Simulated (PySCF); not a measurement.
## Frequency calculation of W2Cl (charge +1)

The run: frequency calculation of W2Cl, charge +1. Method and program: RKS-based PBE, Cl def2-TZVP, W def2-TZVP with ECP60; non-relativistic Hamiltonian with a scalar-relativistic core potential; density fitting (PySCF 2.14.0).

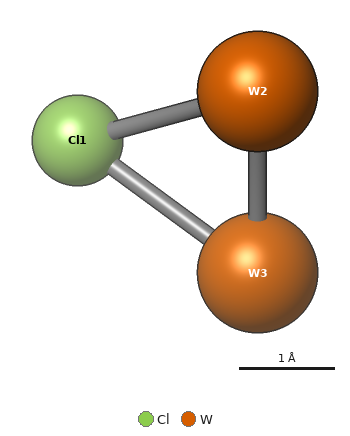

Figure 1. The structure (ball-and-stick view, seen at a tilt; atoms are numbered from 1 in the order of the input). Sticks mark near contacts. Bond lengths as drawn: Cl–W 2.42 Å and W–W 2.09 Å.

### Key numbers

```tsv
quantity	value
outcome	converged
total energy	−593.949047 hartree
HOMO	−9.68 eV
LUMO	−8.63 eV
zero-point energy	0.002017 hartree
wavenumbers, lowest and highest	153 and 390 cm⁻¹
hardware	4 threads of Intel Xeon @ 2.50GHz (Skylake/Cascade Lake), 189 GiB of memory available, shared host
wall time	90 s (CPU time 4.8 min)
peak memory	0.94 GiB
```

### Input file
```python
from pyscf import gto, scf, dft
mol = gto.M(atom='''
Cl     0.000000     0.000000    -1.990896
W      1.043259     0.000000     0.189063
W     -1.043259     0.000000     0.189063''',
    basis={'Cl': 'def2-TZVP', 'W': 'def2-TZVP'},
    ecp={'W': 'def2-TZVP'},
    charge=1, spin=0)
mf = dft.RKS(mol, xc='PBE')
mf.grids.atom_grid = (75, 302)
aux = {'Cl': 'def2-universal-JKFIT', 'W': 'def2-universal-JKFIT'}
mf = mf.density_fit(auxbasis=aux)
mf.conv_tol = 1e-09
mf.diis_space = 10
mf.max_cycle = 60
mf.verbose = 4
mf.kernel()
```

The script is an equivalent of the set-up of the self-consistent field. The run itself was carried out by a driver, which started from the orbitals of the step before it where there was one and computed the further properties.

Launched with:
```bash
OMP_NUM_THREADS=4 python axn.py task.json out
```

### What the program printed
```
init E= -593.949046692337
  HOMO = -0.355648240267724  LUMO = -0.317103467115729  gap/eV = 1.04886
cycle= 1 E= -593.949046692339  delta_E= -1.82e-12  |g|= 2.89e-06  |ddm|= 4.59e-06
  HOMO = -0.355648833359634  LUMO = -0.317104160200511  gap/eV = 1.04885
Extra cycle  E= -593.949046692189  delta_E= 1.49e-10  |g|= 2.69e-05  |ddm|= 1.67e-05
converged SCF energy = -593.949046692189
```

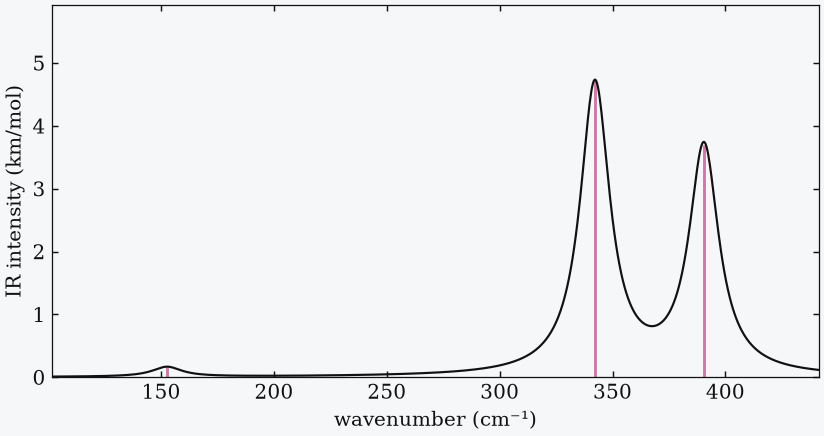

Figure 2. Harmonic infrared spectrum, unscaled: sticks (degenerate modes added up, dark ones marked on the axis) with a Lorentzian envelope of 16 cm⁻¹ full width, scaled to the tallest stick. 3 modes from 153 to 390 cm⁻¹, none imaginary. The strongest line is at 342 cm⁻¹ (4.7 km/mol). All modes, in cm⁻¹ (km/mol): 153 (0.2), 342 (4.7), 390 (3.7).
